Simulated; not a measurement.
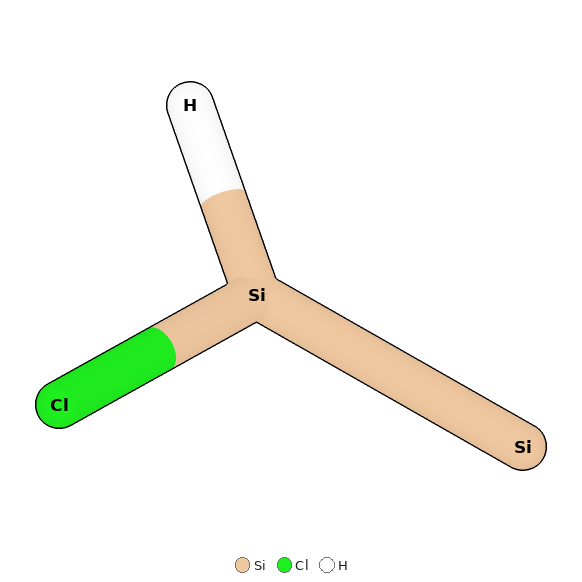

The picture shows a molecular structure as a stick model. Every bond is drawn as one stick, whatever its order.

Describe the molecule.

It has 4 atoms: 1 chlorine, 1 hydrogen and 2 silicon (ClHSi2). The point group is Cs. All atoms lie on one plane. Coordination: 1 Si trigonal planar.

The parts below concern this one geometry. Atoms keep their numbers from picture to picture. The computed structure is the end point of a PBE0-D4/def2-TZVP optimisation. No frequency run is at hand to confirm it as a minimum.

Dipole moment

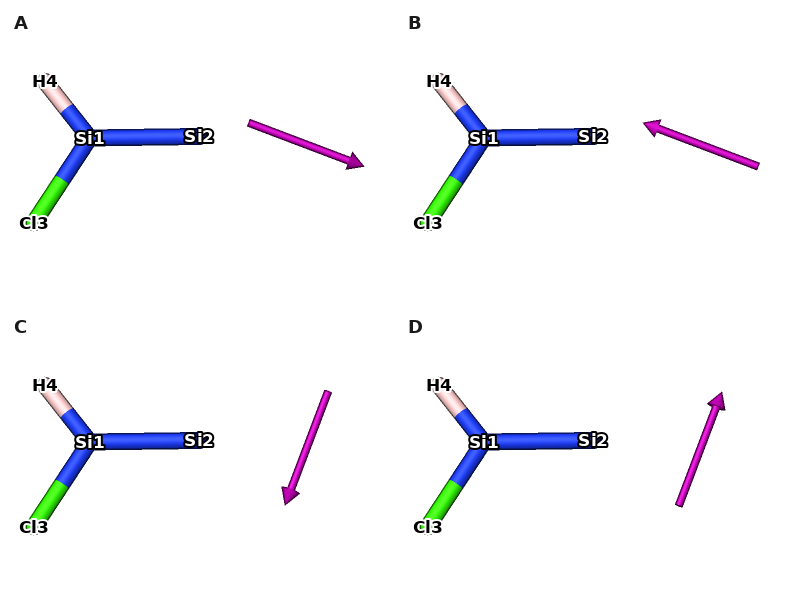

The same molecule four times, each with an arrow. No frequency run is at hand to confirm it as a minimum. Level of theory: RKS PBE0-D4/def2-TZVP.

> Which arrow points along the dipole moment, from the negative to the positive end?

D. The dipole moment is 0.85 D; it points from the side of Cl3 to the side of Si2, H4 (the outermost atoms at the two ends).

Electronic properties

No frequency run is at hand to confirm it as a minimum. Method: RKS PBE0-D4/def2-TZVPP.

Computed properties:

- HOMO energy (Kohn–Sham orbital): −5.89 eV
- LUMO energy (Kohn–Sham orbital): −3.80 eV
- HOMO–LUMO gap: 2.09 eV

Charges

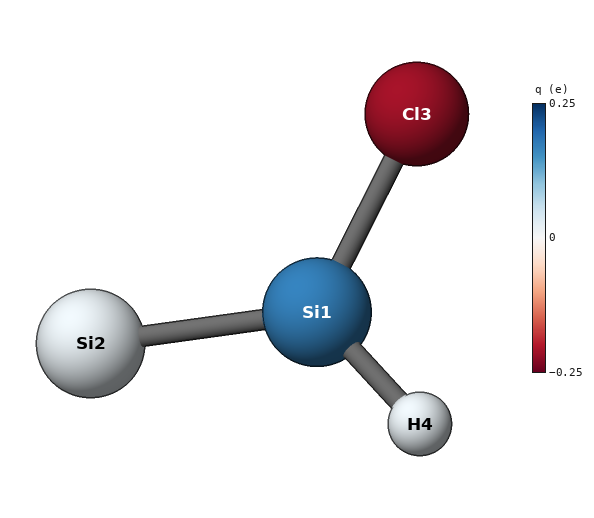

Atoms are coloured by their Mulliken charges. No frequency run is at hand to confirm it as a minimum. Method: RKS PBE0-D4/def2-TZVP.

Give the Mulliken charges atom by atom.

```json
{"atom": "Si1", "value (e)": "0.17"}
{"atom": "Si2", "value (e)": "0.02"}
{"atom": "Cl3", "value (e)": "−0.21"}
{"atom": "H4", "value (e)": "0.02"}
```

Mulliken values depend strongly on the basis set and can even reverse the polarity of a bond.

Wall times with 4 atoms in the input: PBE0-D4/def2-TZVPP, 2.1 s; PBE0-D4/def2-TZVP relaxation, 32 s. They ran on 2 threads of Arm Neoverse V2. Launch command: `dft run in.yaml --threads 2 --pin off --events-out ev --progress --plain --max-ram 4352MiB`. The times give a sense of scale, and aren't a controlled comparison. The hosts were shared, and the program was a development build.
